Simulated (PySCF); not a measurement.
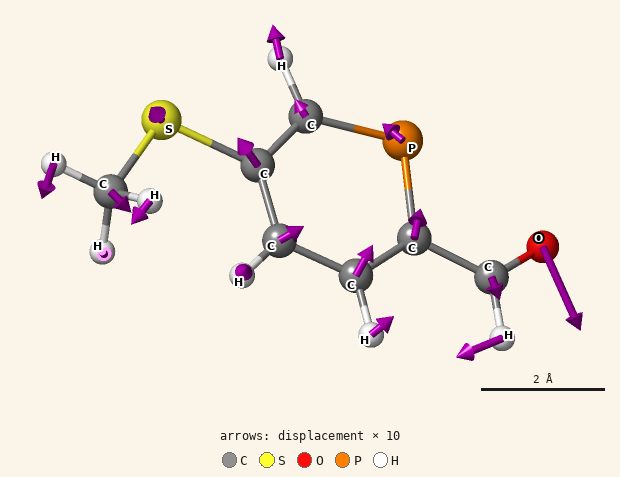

This is a relaxation of C7H7OPS. The starting structure is drawn; purple arrows show the displacements, 10 times their true length. The two geometries are superimposed by the best rigid fit.

Style: ball-and-stick. Shown at a tilt.

The start comes from GFN2-xTB. Its atoms were then displaced at random by about 0.01 Å.

All numbers below come from PBE0-D3(BJ)/def2-SVP geometry optimisation, gas phase (PySCF). 

> Atoms of which element are displaced furthest, and by how much?

Oxygen: up to 0.15 Å, against 0.09 Å for hydrogen.

> What did the optimiser do to the structure, and how much energy did it gain?

Over 9 geometry steps the energy falls by 5.52 kcal/mol. The O atom moves most after the best rigid fit: 0.15 Å. Largest moves by element: O 0.15 Å, H 0.09 Å, C 0.06 Å, P 0.05 Å, S 0.04 Å. Among the contacts that change: C–H 1.043 → 1.090 Å, C–C 1.438 → 1.477 Å, C–H 1.067 → 1.099 Å, C–C 1.374 → 1.402 Å. Bond angles that change, for instance: C–C–P 113.5° → 117.9°, H–C–H 112.8° → 108.6°, C–C–C 125.8° → 121.7°. Cost: 3.1 min on 1 thread of Arm Neoverse V1, with other jobs on the host.
